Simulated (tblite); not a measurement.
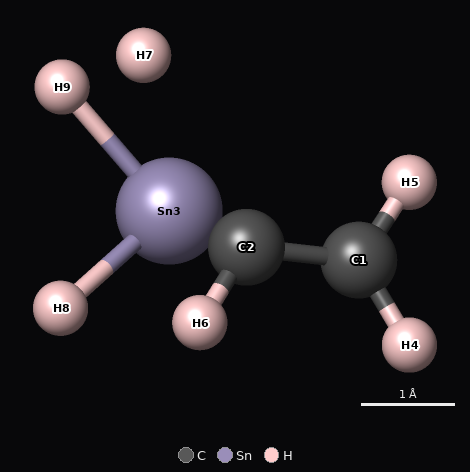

Fig. 1: The structure (ball-and-stick view, seen at a tilt; atoms are numbered from 1 in the order of the input). Sticks mark near contacts. Bond lengths as drawn: C–C 1.33 Å, C–H 1.07 to 1.08 Å and H–Sn 1.79 Å.

**C₂H₆Sn: energy and gradient calculation**

- system: C₂H₆Sn
- method: GFN1-xTB, U-SCC (tblite 0.8.0)

A bond length was changed on purpose from its optimised value.

**The input (run.py)**
```python
import json
import numpy as np
from ase import Atoms
from ase.units import Bohr
from tblite.ase import TBLite
from ase.units import kJ, mol as mol_
from ase.units import Debye

atoms = Atoms(["C", "C", "Sn", "H", "H", "H", "H", "H", "H"], positions=Bohr * np.array([
    [-1.741128, -0.641195, -3.449546],
    [0.603664, -0.480266, -2.538868],
    [-1.614544, -2.387423, 2.117778],
    [-2.199292, -1.881952, -5.000047],
    [-3.194270, 0.671238, -2.889129],
    [2.104484, -1.656810, -3.238539],
    [1.717610, 2.542740, 0.560512],
    [1.340647, -3.940022, 1.560007],
    [-0.055237, -0.470958, 4.424907],
]))
start = atoms.get_positions()

atoms.calc = TBLite(
    method="GFN1-xTB",
    charge=0,
    accuracy=0.1,
    spin_polarization=1.0,
    verbosity=0,
)
print(f"Potential energy: {atoms.get_potential_energy() / (kJ / mol_):.6f} kJ/mol")
print(f"Dipole: {np.linalg.norm(atoms.get_dipole_moment()) / Debye:.4f} D")
for a, q in zip(atoms, atoms.get_charges()):
    print(f"{a.symbol}{a.index + 1} {q:+.4f}")
print("Forces (eV/angstrom):")
for a, F in zip(atoms, atoms.get_forces()):
    print(f"{a.symbol:<2} {F[0]:11.6f} {F[1]:11.6f} {F[2]:11.6f}")
json.dump(dict(energy=atoms.get_potential_energy(), forces=atoms.get_forces().tolist(), dipole=atoms.get_dipole_moment().tolist(), charges=atoms.get_charges().tolist(),
               symbols=atoms.get_chemical_symbols(), start=start.tolist(), final=atoms.positions.tolist()), open("results.json", "w"))
```

Command:
```bash
python run.py
```

**Output**
```
Potential energy: -25526.332749 kJ/mol
Dipole: 3.7456 D
C1 -0.0462
C2 -0.0162
Sn3 +0.1206
H4 +0.0613
H5 +0.0397
H6 +0.0468
H7 +0.0117
H8 -0.1134
H9 -0.1043
Forces (eV/angstrom):
C     1.349102    0.894540    0.903939
C    -1.131204    0.736070    0.813999
Sn    0.219444    0.273439   -0.665022
H    -0.037036   -0.211141   -0.135243
H    -0.186590   -0.124576    0.088708
H     0.376814    0.169475    0.425001
H    -0.752105   -1.855682   -1.505423
H     0.004929   -0.001126    0.111933
H     0.156646    0.119001   -0.037893
```

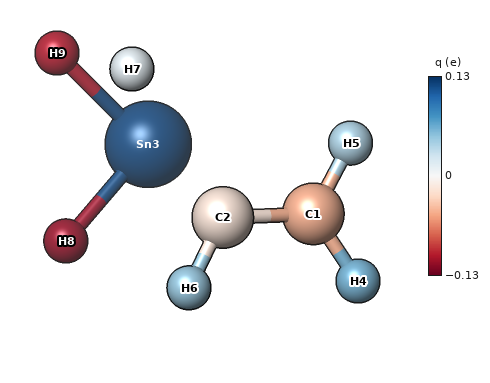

Fig. 2: Mulliken charges, as the colour of each atom (ball-and-stick view, seen at a tilt; atoms are numbered from 1 in the order of the input). By element: C −0.05 to −0.02, Sn +0.12 and H −0.11 to +0.06 e.

**Summary**

| quantity | value |
| --- | --- |
| outcome | converged |
| total energy | −9.722467 hartree |
| largest force | 2.505 eV/Å |
| dipole moment | 3.75 D |
| hardware | 1 thread of Intel Xeon @ 2.70GHz, 189 GiB of memory available, shared host |
| peak memory | 0.068 GiB |

Run time: the tblite run behind this (9 atoms in its input) needed 0.2 s of wall time on one thread of Intel Xeon at 2.7 GHz. The machine was shared with other jobs, which can slow a run.
